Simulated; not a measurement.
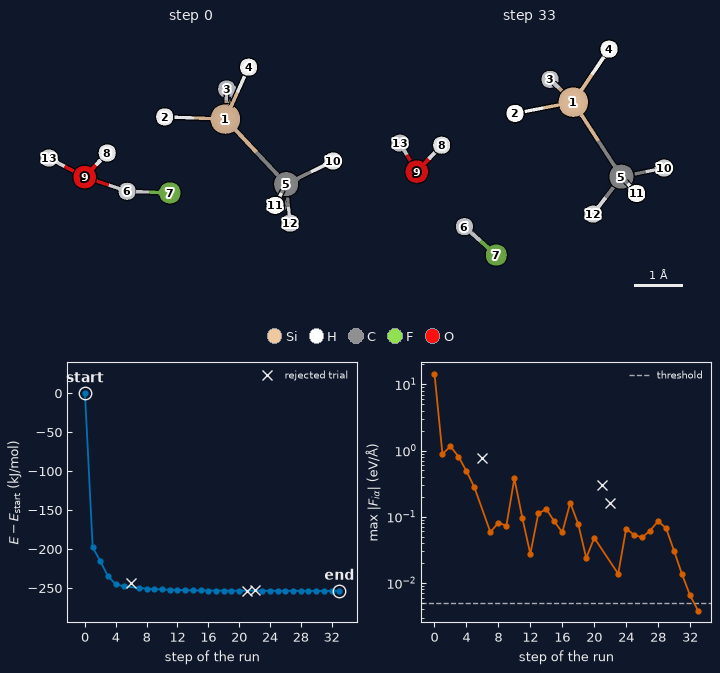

First and last geometry of a relaxation of CH$_{9}$FOSi (started from a transition state, displaced along its imaginary mode), with the history of the run. A ball-and-stick model, seen face on.

The calculation used RKS PBE0-D4/def2-TZVP.

Input
```yaml
crystal:
  periodic: [false, false, false]
  atoms:
    - {symbol: Si, position_ang: [-0.522959, -0.741647, 0.321855]}
    - {symbol: H, position_ang: [0.689978, -0.339149, 1.048316]}
    - {symbol: H, position_ang: [-0.427933, -1.963126, -0.556231]}
    - {symbol: H, position_ang: [-1.037089, -1.293732, 1.577417]}
    - {symbol: C, position_ang: [-1.853973, 0.529845, -0.113094]}
    - {symbol: H, position_ang: [1.530322, 0.375595, -0.890104]}
    - {symbol: F, position_ang: [0.666508, 0.151034, -1.300629]}
    - {symbol: H, position_ang: [1.881409, 0.283531, 0.544429]}
    - {symbol: O, position_ang: [2.362347, 0.575305, 0.008501]}
    - {symbol: H, position_ang: [-2.825341, 0.098823, 0.164861]}
    - {symbol: H, position_ang: [-1.711842, 1.409372, 0.522532]}
    - {symbol: H, position_ang: [-1.907491, 0.874932, -1.153959]}
    - {symbol: H, position_ang: [3.155964, 0.039216, -0.173892]}
basis:
  gaussian: {orbitals: def2-TZVP}
hamiltonian: {xc: pbe0, dispersion: d4}
relax: {f_tol: 0.005, max_steps: 200}
```

Command:
```bash
dft run in.yaml --threads 8 --pin off --events-out ev --progress --plain --max-ram 19148MiB
```

What do the curves and the structures tell?

Answer. It converged. Over 30 accepted moves (33 points after the start) the energy falls by 253.5 kJ/mol. Largest force component: 15 eV/Å at the start, 0.0038 eV/Å at the end. The line search rejected the trial steps at points 6, 21, 22 of the run, counted from 0. F7 moves most after the best rigid fit: 1.33 Å. By element the largest moves are F 1.33 Å, H 0.79 Å, Si 0.63 Å, O 0.41 Å, C 0.17 Å. Near-neighbour distances that change, for instance: Si1–F7 2.201 → 3.923 Å, H6–O9 1.241 → 1.634 Å, H8–O9 0.777 → 0.966 Å, H6–F7 0.982 → 0.948 Å. Bonds break, among them: H6–O9 (1.24 → 1.63 Å). Among the angles between lasting bonds that change: H2–Si1–H4 88.2° → 106.3°, H4–Si1–C5 101.7° → 112.8°, H2–Si1–H3 117.2° → 106.6°. Cost: 52 s on 8 threads of Arm Neoverse V1, on a shared host.
